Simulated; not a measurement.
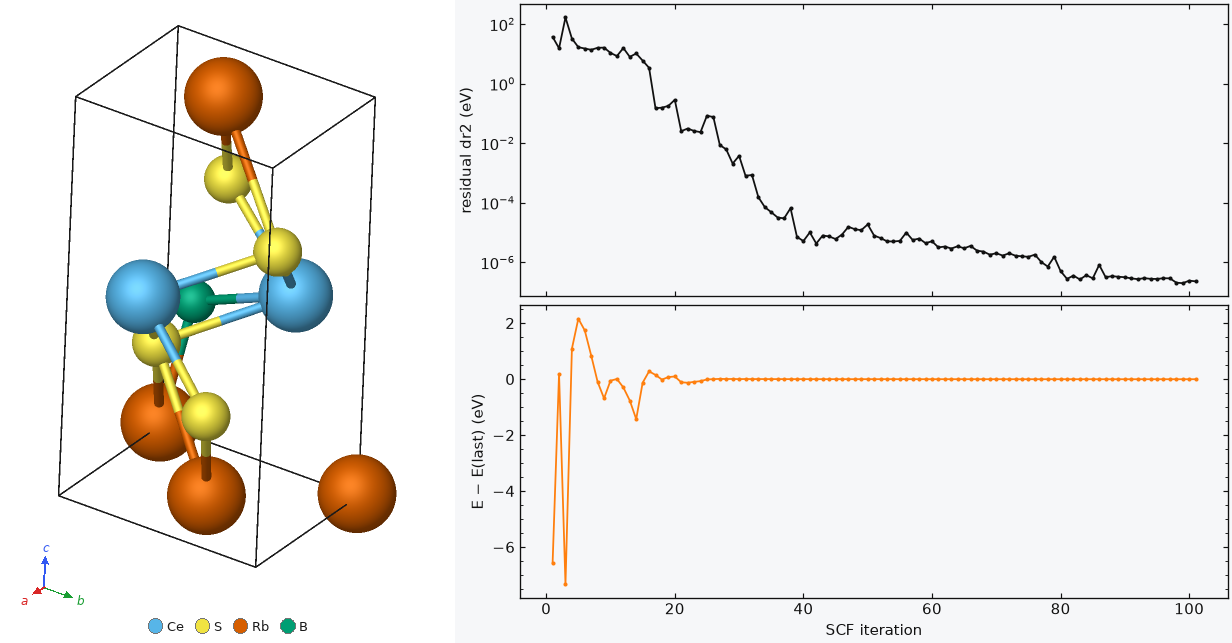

Beside the plot: the structure.

The plot shows the SCF iterations of a calculation: density residual dr2, Harris–Foulkes energy less its last value. dr2 is the charge part; the magnetisation has a residual of its own.

Program: an electronic-structure code.

```
crystal:
  lattice:
    - [6.27262, 3.605759, -0.003485]
    - [-2.16102, 3.727257, -0.03087]
    - [0.05962, -2.514318, 7.645897]
  atoms:
    - { symbol: Ce, position: [0.248725, 0.768656, 0.50666], spin: 1.0 }
    - { symbol: Ce, position: [0.747757, 0.253755, 0.499078], spin: 1.0 }
    - { symbol: S, position: [0.115905, 0.341865, 0.698057] }
    - { symbol: S, position: [0.617298, 0.85198, 0.694892] }
    - { symbol: S, position: [0.38952, 0.152773, 0.302967] }
    - { symbol: S, position: [0.888651, 0.66365, 0.297433] }
    - { symbol: Rb, position: [0.008115, 0.997196, 0.007617] }
    - { symbol: Rb, position: [0.497733, 0.488763, 0.998703] }
    - { symbol: B, position: [0.053352, 0.163954, 0.348716] }
magnetization:
  spin_polarized: true
hamiltonian:
  xc: r2scan
  pseudopotentials: { kind: paw }
  hubbard: { sites: [{ species: Ce, l: f, u_eff: 3.0 }] }
basis:
  ecutwfc: 500
kpoints:
  mp_grid: { grid: [3, 4, 2] }
scf:
  occupations: { method: fermi_dirac, width: 0.05 }
  lower_state_search: "off"
output:
  forces: true
  stress: true
  write_density: true
  write_potential: true
  elf: true
  volumetric_format: npy
```

Command:
```bash
dft run input.yaml --threads 2 --pin off --max-ram 5120MiB --backend cpu --events-out ev --progress --plain --runs-dir out
```

Did the calculation converge?

Answer. It was still iterating, at step 101, when the time limit ended it. After 1 sharp jump up on the way, the residual stalls around 3 × 10⁻⁷ from about step 80 on. The program keeps the magnetisation out of the quasi-Newton mixer until iteration 15 and then restarts the mixer with it.

Read the residual at the first and at the last step drawn.

Answer. It starts near 40 and ends near 2 × 10⁻⁷ eV.

Cost: the run behind this (9 atoms in its input) was stopped at its time limit after 12 min of wall time on 2 threads of Arm Neoverse V1, with a peak memory of 1.1 GiB. The host was shared with other jobs. The program was a development build.
